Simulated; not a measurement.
# Run report: C₂H₈GaN, molecular dynamics (part 2 of 2)

The same run, continued: C₂H₈GaN; RKS PBE-d4/6-31G*. The geometry comes from this level: PBE0-D4/def2-TZVP.

Geometry of the input (Å):
```
C  -0.1585  1.3127  -0.4632
N  -0.0288  -0.0562  -0.0359
C  0.7326  -0.1933  1.1784
Ga -0.7510  -1.4643  -0.9357
H  -0.7404  1.3772  -1.3847
H  -0.6615  1.9275  0.2977
H  0.8232  1.7721  -0.6506
H  0.2684  0.3562  2.0106
H  1.7530  0.2007  1.0622
H  0.8095  -1.2424  1.4709
H  -1.5440  -1.1147  -2.2345
H  -0.5024  -2.8754  -0.3152
```

Trajectory as extended XYZ, continued
```
12
Properties=species:S:1:pos:R:3:forces:R:3 step=6 time_fs=3.0 energy=-56051.38254 temperature=1051.8
C    -0.1690    1.2695   -0.4701    0.7090   2.3550  -0.4649
N    -0.0086   -0.0591   -0.0547    0.2688  -0.8122   0.5252
C     0.7208   -0.1814    1.1892    0.9706   2.7437  -1.2583
Ga   -0.7462   -1.4605   -0.9290   -0.7556  -0.4225  -0.7078
H    -0.7063    1.2889   -1.4550    0.1791   0.4284   0.6933
H    -0.6662    1.8455    0.3485   -0.5700   0.0495  -0.4424
H     0.8245    1.9081   -0.5432   -0.9828  -1.3049  -0.3075
H     0.1565    0.3638    2.0246    1.0140  -0.3325  -0.6089
H     1.7968    0.2510    0.9063   -1.6334  -0.5813   1.4546
H     0.7705   -1.2051    1.3675    0.4972  -2.1955   1.0261
H    -1.5997   -0.9283   -2.1491    0.0681  -0.0717  -0.0943
H    -0.7202   -2.9727   -0.4923    0.2350   0.1441   0.1849
12
Properties=species:S:1:pos:R:3:forces:R:3 step=9 time_fs=4.5 energy=-56051.17720 temperature=892.5
C    -0.1725    1.2533   -0.4747    0.5174   2.9438  -0.1803
N     0.0021   -0.0622   -0.0630    0.3331  -1.1372   0.6903
C     0.7172   -0.1687    1.1916    0.9732   0.3069  -1.3091
Ga   -0.7441   -1.4588   -0.9259   -1.1173  -0.6423  -0.9751
H    -0.6854    1.2563   -1.4731    0.1183   0.5735   0.7463
H    -0.6854    1.8072    0.3638   -0.6244  -0.0037  -0.7432
H     0.7991    1.9412   -0.4976   -0.9019  -1.5097  -0.4952
H     0.1276    0.3593    2.0160    1.0904  -0.2744  -0.5206
H     1.7737    0.2603    0.8677   -1.3989  -0.5043   1.7764
H     0.7650   -1.2539    1.3458    0.4774  -0.0167   0.8344
H    -1.6264   -0.8364   -2.1100    0.1906  -0.2092  -0.0045
H    -0.8225   -3.0190   -0.5751    0.3422   0.4735   0.1804
12
Properties=species:S:1:pos:R:3:forces:R:3 step=12 time_fs=6.0 energy=-56051.04077 temperature=787.0
C    -0.1751    1.2424   -0.4796    0.1167   2.9376   0.3088
N     0.0132   -0.0670   -0.0704    0.3367  -1.3670   0.7481
C     0.7154   -0.1553    1.1917    0.5620  -2.0719  -1.2876
Ga   -0.7423   -1.4572   -0.9231   -1.4768  -0.8155  -1.2244
H    -0.6621    1.2359   -1.4757   -0.1055   0.6368   0.4027
H    -0.7179    1.7690    0.3634   -0.6487   0.0293  -0.8628
H     0.7548    1.9425   -0.4625   -0.3905  -1.2696  -0.6136
H     0.1216    0.3492    1.9968    0.7909  -0.0085  -0.0875
H     1.7217    0.2593    0.8668   -0.3624  -0.1255   1.6853
H     0.7697   -1.3041    1.3423    0.4100   1.6541   0.6645
H    -1.6489   -0.7491   -2.0709    0.3001  -0.3644   0.0673
H    -0.9174   -3.0551   -0.6540    0.4676   0.7645   0.1992
12
Properties=species:S:1:pos:R:3:forces:R:3 step=16 time_fs=8.0 energy=-56050.89169 temperature=672.9
C    -0.1785    1.2357   -0.4851   -0.9893   1.8302   0.8837
N     0.0289   -0.0767   -0.0783    0.3537  -1.3375   0.7220
C     0.7141   -0.1437    1.1883   -0.8789  -4.0579  -0.9379
Ga   -0.7407   -1.4556   -0.9201   -1.8868  -0.9065  -1.5064
H    -0.6358    1.2297   -1.4684   -0.4386   0.5751  -0.3475
H    -0.7829    1.7195    0.3346   -0.5921   0.1700  -0.7476
H     0.6873    1.9056   -0.4360    0.9811  -0.1642  -0.5489
H     0.1374    0.3371    1.9708    0.0341   0.4542   0.6897
H     1.6489    0.2571    0.9190    2.1008   0.8510   0.9273
H     0.7894   -1.3157    1.3594    0.3073   2.1736   0.5076
H    -1.6687   -0.6454   -2.0166    0.3819  -0.5492   0.0918
H    -1.0279   -3.0772   -0.7523    0.6269   0.9610   0.2663
12
Properties=species:S:1:pos:R:3:forces:R:3 step=19 time_fs=9.5 energy=-56050.94028 temperature=711.6
C    -0.1830    1.2347   -0.4875   -1.9828   0.6506   0.8404
N     0.0413   -0.0864   -0.0830    0.4382  -0.9916   0.6992
C     0.7117   -0.1431    1.1837   -1.0324  -3.6659  -0.6172
Ga   -0.7401   -1.4547   -0.9183   -2.1120  -0.8808  -1.6723
H    -0.6260    1.2396   -1.4696   -0.4576   0.4298  -0.6274
H    -0.8465    1.6864    0.2940   -0.4064   0.2900  -0.5318
H     0.6580    1.8712   -0.4300    1.9441   0.7922  -0.3323
H     0.1521    0.3381    1.9664   -0.3587   0.5629   0.8573
H     1.6395    0.2739    0.9837    2.6329   1.1105   0.5484
H     0.8122   -1.2718    1.3854    0.2395   1.4145   0.4510
H    -1.6742   -0.5810   -1.9736    0.3819  -0.6443   0.0510
H    -1.0954   -3.0701   -0.8195    0.7133   0.9321   0.3336
12
Properties=species:S:1:pos:R:3:forces:R:3 step=22 time_fs=11.0 energy=-56051.17128 temperature=887.9
C    -0.1909    1.2351   -0.4885   -1.9583   0.2607   0.3476
N     0.0544   -0.0975   -0.0866    0.5410  -0.4564   0.6890
C     0.7077   -0.1487    1.1779    0.5163  -0.7643  -0.1663
Ga   -0.7402   -1.4541   -0.9170   -2.2437  -0.7829  -1.7880
H    -0.6256    1.2586   -1.4834   -0.1894   0.2176  -0.4171
H    -0.9186    1.6594    0.2420   -0.0847   0.3781  -0.2684
H     0.6683    1.8524   -0.4311    1.5851   0.8589  -0.1226
H     0.1598    0.3506    1.9793   -0.3399   0.3092   0.3805
H     1.6825    0.3127    1.0607    0.8342   0.3560   0.4176
H     0.8402   -1.1992    1.4214    0.2595  -0.4314   0.5634
H    -1.6716   -0.5303   -1.9296    0.3270  -0.6867  -0.0363
H    -1.1476   -3.0433   -0.8796    0.7527   0.7414   0.4006
12
Properties=species:S:1:pos:R:3:forces:R:3 step=25 time_fs=12.5 energy=-56051.12999 temperature=858.1
C    -0.2022    1.2360   -0.4889   -0.8867   0.6087  -0.2846
N     0.0683   -0.1095   -0.0891    0.5989   0.1267   0.6613
C     0.7045   -0.1556    1.1720    1.7824   2.4902   0.6669
Ga   -0.7410   -1.4537   -0.9163   -2.2525  -0.5871  -1.8303
H    -0.6291    1.2823   -1.5059    0.2029  -0.0332   0.0427
H    -0.9926    1.6404    0.1841    0.2998   0.4064   0.0014
H     0.7109    1.8508   -0.4349    0.0741   0.1817   0.0189
H     0.1605    0.3695    2.0000   -0.1250  -0.0978  -0.3592
H     1.7438    0.3593    1.1462   -1.0141  -0.4773   0.0094
H     0.8741   -1.1362    1.4698    0.3705  -2.3320   0.7823
H    -1.6620   -0.4943   -1.8864    0.2189  -0.6650  -0.1627
H    -1.1837   -3.0008   -0.9310    0.7307   0.3787   0.4539
12
Properties=species:S:1:pos:R:3:forces:R:3 step=28 time_fs=14.0 energy=-56050.89423 temperature=678.3
C    -0.2151    1.2380   -0.4897    0.1539   0.8495  -0.7507
N     0.0832   -0.1212   -0.0906    0.5648   0.6567   0.5528
C     0.7045   -0.1584    1.1673    2.4680   2.9623   2.0321
Ga   -0.7425   -1.4535   -0.9162   -2.1115  -0.2602  -1.7678
H    -0.6284    1.3053   -1.5276    0.5063  -0.2688   0.3852
H    -1.0601    1.6301    0.1263    0.6483   0.3676   0.2459
H     0.7554    1.8534   -0.4384   -1.2551  -0.3473   0.1338
H     0.1584    0.3866    2.0135   -0.0091  -0.3946  -0.8635
H     1.7850    0.3963    1.2318   -1.8269  -0.8637  -0.5367
H     0.9154   -1.1193    1.5341    0.1564  -1.9806   0.4075
H    -1.6478   -0.4725   -1.8467    0.0663  -0.5729  -0.3185
H    -1.2043   -2.9503   -0.9728    0.6386  -0.1480   0.4798
12
Properties=species:S:1:pos:R:3:forces:R:3 step=31 time_fs=15.5 energy=-56050.69164 temperature=523.0
C    -0.2278    1.2415   -0.4919    0.7551   0.7009  -0.8873
N     0.0989   -0.1319   -0.0913    0.4428   1.0601   0.3627
C     0.7089   -0.1562    1.1663    2.9635   1.4318   3.5238
Ga   -0.7447   -1.4533   -0.9166   -1.8318   0.1674  -1.5895
H    -0.6171    1.3227   -1.5416    0.6101  -0.4389   0.4182
H    -1.1140    1.6276    0.0736    0.8715   0.2865   0.4509
H     0.7742    1.8492   -0.4390   -1.8360  -0.4451   0.2308
H     0.1557    0.3954    2.0090   -0.0897  -0.4987  -0.9376
H     1.7881    0.4153    1.3060   -1.8604  -0.9055  -1.0018
H     0.9595   -1.1427    1.6062   -0.4075  -0.1762  -0.5539
H    -1.6321   -0.4628   -1.8139   -0.1106  -0.4212  -0.4872
H    -1.2111   -2.9031   -1.0044    0.4930  -0.7611   0.4709
12
Properties=species:S:1:pos:R:3:forces:R:3 step=34 time_fs=17.0 energy=-56050.60376 temperature=456.4
C    -0.2392    1.2462   -0.4956    0.9242   0.1783  -0.6914
N     0.1154   -0.1410   -0.0914    0.2989   1.2977   0.1803
C     0.7186   -0.1513    1.1715    2.8658  -0.0056   4.0883
Ga   -0.7474   -1.4531   -0.9175   -1.5010   0.5459  -1.3382
H    -0.5929    1.3307   -1.5471    0.5071  -0.5196   0.1364
H    -1.1494    1.6313    0.0305    0.9061   0.1981   0.6056
H     0.7546    1.8361   -0.4347   -1.6329  -0.1528   0.3160
H     0.1507    0.3938    1.9850   -0.3640  -0.4036  -0.5717
H     1.7521    0.4153    1.3590   -1.2600  -0.6505  -1.2752
H     0.9952   -1.1711    1.6669   -0.8248   1.0262  -1.2516
H    -1.6188   -0.4623   -1.7915   -0.2774  -0.2502  -0.6384
H    -1.2074   -2.8721   -1.0258    0.3578  -1.2638   0.4397
12
Properties=species:S:1:pos:R:3:forces:R:3 step=38 time_fs=19.0 energy=-56050.68624 temperature=520.3
C    -0.2521    1.2526   -0.5024    0.2815  -1.1104  -0.2317
N     0.1380   -0.1500   -0.0911    0.1737   1.4122   0.0723
C     0.7391   -0.1452    1.1896    0.9981  -1.5977   3.0047
Ga   -0.7518   -1.4526   -0.9194   -1.2071   0.6334  -1.0452
H    -0.5449    1.3242   -1.5518    0.1876  -0.4915  -0.4259
H    -1.1674    1.6426   -0.0065    0.6336   0.0889   0.6973
H     0.6792    1.8166   -0.4180   -0.0979   0.8158   0.4634
H     0.1303    0.3795    1.9369   -0.8373  -0.0612   0.2957
H     1.6687    0.3971    1.3878    0.8610   0.4675  -1.0995
H     1.0153   -1.1751    1.7063   -0.9188   1.2925  -1.4111
H    -1.6107   -0.4695   -1.7833   -0.4056  -0.1024  -0.7371
H    -1.1904   -2.8730   -1.0398    0.3313  -1.3470   0.4170
12
Properties=species:S:1:pos:R:3:forces:R:3 step=41 time_fs=20.5 energy=-56050.74889 temperature=571.8
C    -0.2610    1.2553   -0.5081   -0.4000  -2.1363  -0.1304
N     0.1554   -0.1543   -0.0907    0.1276   1.4287   0.0961
C     0.7569   -0.1436    1.2097   -1.4560  -2.1558   1.4945
Ga   -0.7555   -1.4520   -0.9212   -1.1616   0.3463  -0.9405
H    -0.5032    1.3070   -1.5644   -0.0154  -0.3844  -0.5530
H    -1.1645    1.6535   -0.0171    0.2524  -0.0073   0.6549
H     0.6167    1.8204   -0.3940    1.3063   1.5834   0.5859
H     0.0954    0.3662    1.9059   -0.8132   0.0818   0.6756
H     1.6231    0.3929    1.3817    2.7661   1.6534  -0.6182
H     1.0077   -1.1469    1.7011   -0.6471   0.6123  -1.0048
H    -1.6144   -0.4779   -1.7953   -0.3881  -0.1134  -0.6896
H    -1.1691   -2.9069   -1.0397    0.4291  -0.9086   0.4296
12
Properties=species:S:1:pos:R:3:forces:R:3 step=44 time_fs=22.0 energy=-56050.97789 temperature=749.0
C    -0.2705    1.2543   -0.5141    0.1690  -2.1729  -0.1758
N     0.1729   -0.1563   -0.0902    0.0577   1.4213   0.1604
C     0.7722   -0.1456    1.2326   -2.4256  -0.2214   0.1921
Ga   -0.7596   -1.4513   -0.9233   -1.1863  -0.0484  -0.9189
H    -0.4617    1.2816   -1.5882   -0.1238  -0.2102  -0.2171
H    -1.1562    1.6642   -0.0138   -0.1298  -0.1458   0.5000
H     0.5798    1.8565   -0.3578    1.3084   1.3693   0.4744
H     0.0440    0.3542    1.8885   -0.1926  -0.0202   0.5855
H     1.6330    0.4220    1.3617    2.3423   1.4760  -0.3669
H     0.9867   -1.1069    1.6750   -0.0794  -0.9582  -0.1355
H    -1.6263   -0.4890   -1.8220   -0.2767  -0.2193  -0.5411
H    -1.1386   -2.9602   -1.0304    0.5366  -0.2702   0.4427
12
Properties=species:S:1:pos:R:3:forces:R:3 step=47 time_fs=23.5 energy=-56051.11272 temperature=855.2
C    -0.2796    1.2495   -0.5203    1.6520  -1.1698   0.0190
N     0.1906   -0.1562   -0.0895   -0.0581   1.4054   0.2308
C     0.7835   -0.1477    1.2559   -1.7590   3.0513  -0.8695
Ga   -0.7641   -1.4506   -0.9256   -1.1788  -0.3721  -0.9167
H    -0.4228    1.2517   -1.6163   -0.2014   0.0120   0.3393
H    -1.1504    1.6717    0.0001   -0.3196  -0.3423   0.2163
H     0.5691    1.9206   -0.3119    0.1278   0.1817   0.0142
H    -0.0113    0.3417    1.8835    0.6559  -0.1867   0.3360
H     1.6903    0.4807    1.3338    0.1031  -0.0346  -0.1713
H     0.9640   -1.0877    1.6460    0.5020  -2.5126   0.6996
H    -1.6441   -0.5048   -1.8603   -0.1095  -0.3625  -0.3309
H    -1.0965   -3.0194   -1.0116    0.5855   0.3302   0.4331
12
Properties=species:S:1:pos:R:3:forces:R:3 step=50 time_fs=25.0 energy=-56050.99494 temperature=768.5
C    -0.2857    1.2426   -0.5265    2.5766  -0.1506   0.5011
N     0.2082   -0.1538   -0.0883   -0.2134   1.3708   0.2666
C     0.7916   -0.1448    1.2778   -0.9790   3.4890  -1.2396
Ga   -0.7689   -1.4500   -0.9283   -1.0792  -0.5529  -0.8747
H    -0.3882    1.2220   -1.6375   -0.2976   0.2334   0.7265
H    -1.1510    1.6717    0.0186   -0.2709  -0.5643  -0.1577
H     0.5617    1.9890   -0.2657   -0.7589  -0.9089  -0.4858
H    -0.0530    0.3253    1.8860    1.2448  -0.2290   0.2117
H     1.7513    0.5395    1.3024   -1.4625  -1.1966   0.1834
H     0.9512   -1.1186    1.6303    0.6130  -1.7803   0.5814
H    -1.6643   -0.5285   -1.9058    0.0655  -0.4821  -0.1090
H    -1.0419   -3.0719   -0.9834    0.5616   0.7713   0.3960
```

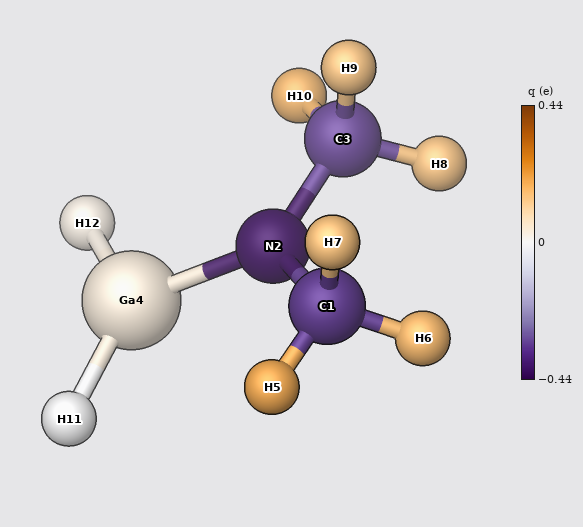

Figure 1. Mulliken charges, as the colour of each atom (ball-and-stick view, seen at a tilt; atoms are numbered from 1 in the order of the input). By element: C −0.33, N −0.42, Ga +0.04 and H 0.00 to +0.20 e.

Results in brief

```csv
quantity,value
outcome,finished
mean temperature over the second half,646 K
trajectory,"50 steps, 25 fs"
ensemble,nvt_nose_hoover
temperature in the input,1500 K
time step,0.5 fs
potential energy (last step),−56050.9950 eV
mean-field energy (last step),−56050.7591 eV
dispersion energy (last step),−0.2359 eV
SCF solution under orbital rotations (last step),stable
largest force (length of the vector) (last step),3.830 eV/Å
dipole moment (last step),1.63 D
wall time,59 s (CPU time 3.7 min)
peak memory,0.47 GiB
```

Notes

So short a trajectory is not equilibrated. The mean temperature stays far from the 1500 K of the thermostat over the second half: the run isn't equilibrated.

Hardware: 4 threads of Arm Neoverse V1. The host was shared, and the program was a development build.
